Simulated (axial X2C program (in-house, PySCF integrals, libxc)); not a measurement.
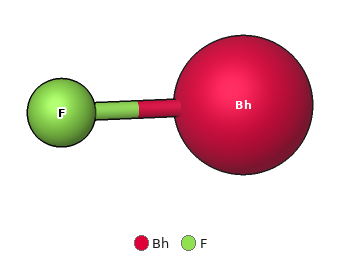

The molecule at the reference distance of 2.042 Å.

## BhF⁻: relativistic diatomic calculation

BhF⁻, single determinant with M_S = 5/2 and |Λ| = 0. Level asked for: HF, spin-free X2C-1e, Bh dyall-acv3z, F dyall-av3z (cores contracted) (axial X2C program (in-house, PySCF integrals, libxc)).

### Input file
```
{"zs": [107, 9], "q": -1, "bas": ["dyall-acv3z", "dyall-av3z"], "levels": ["PBE0", "HF", "r2SCAN"], "cc": true, "r0": 2.05, "thr": -1.0, "nmax": 90, "npts": 10, "nst": 2, "ntry": 6}
```

The line is the task of a batch: nuclear charges, charge, bases, the levels to run, a first guess of the distance and further settings. This report covers HF without spin-orbit coupling. The log is that of the reference distance 2.042 Å.

The run was one of a batch that the task file lists, launched with:
```bash
python <driver script> task.json out
```

### Output
```
spin-free X2C-1e  HF
basis functions 284  fitting functions 1267  grid points 5076
iter        total energy     max residual
   1     -41651.932416714     1.46e+00
   2     -41651.991017059     1.35e-02
   3     -41651.994042328     4.73e-03
   4     -41651.994896338     2.47e-03
   5     -41651.995308877     1.21e-03
   6     -41651.995557525     7.24e-04
   7     -41651.995647700     5.80e-04
   8     -41651.995691919     3.58e-04
   9     -41651.995703822     1.95e-04
  10     -41651.995707342     5.93e-05
  11     -41651.995707685     2.38e-05
  12     -41651.995707731     7.88e-06
  13     -41651.995707737     3.02e-06
  14     -41651.995707738     1.21e-06
converged
one-electron -56721.41418071  Coulomb 15470.86769886  exact exchange -651.00733271  xc functional 0.00000000  nuclear repulsion 249.55810681
correlated 15  virtual 347  natural virtual 89  E(MP2) -0.427508580  MP2 remainder -0.043923560
iter   CCSD correlation   residual
   1     -0.376126063   1.45e-01
   2     -0.386276079   6.86e-02
   3     -0.390059759   3.21e-02
   4     -0.389957329   9.91e-03
   5     -0.389949748   3.73e-03
   6     -0.389979507   1.46e-03
   7     -0.389974034   6.52e-04
   8     -0.389973947   2.34e-04
   9     -0.389975275   9.99e-05
  10     -0.389974291   4.29e-05
  11     -0.389974406   1.90e-05
  12     -0.389974067   9.38e-06
  13     -0.389974032   4.01e-06
  14     -0.389973984   1.65e-06
  15     -0.389973984   7.55e-07
(T) -0.014087132409400968  T1 0.0386  D1 0.1175  max T2 0.078
```

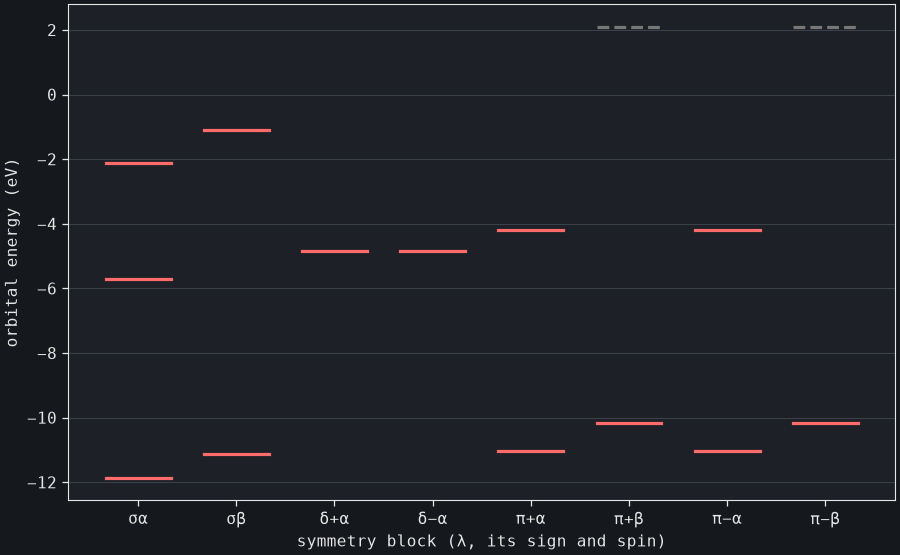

Orbital energies near the frontier at 2.04 Å, filled (solid) and empty (dashed); a label such as π−α means λ = −1 and α spin. The highest filled orbital (σβ; 77 % Bh s, 11 % Bh d) lies at −1.11 eV, the lowest empty one (π−β; 100 % Bh p) at 2.10 eV.

### What the run reported

- outcome: not converged in a step after the SCF shown
- largest ⟨S²⟩ along the curve: 8.89
- hardware: 1 thread of Intel Xeon (Sapphire Rapids), 10 GiB of memory available, shared host
- wall time: 3.1 s

### What went wrong

The SCF whose log is shown converged, but a later step did not. The run therefore gave no full result. Hartree–Fock lacks correlation, so it usually binds too weakly.
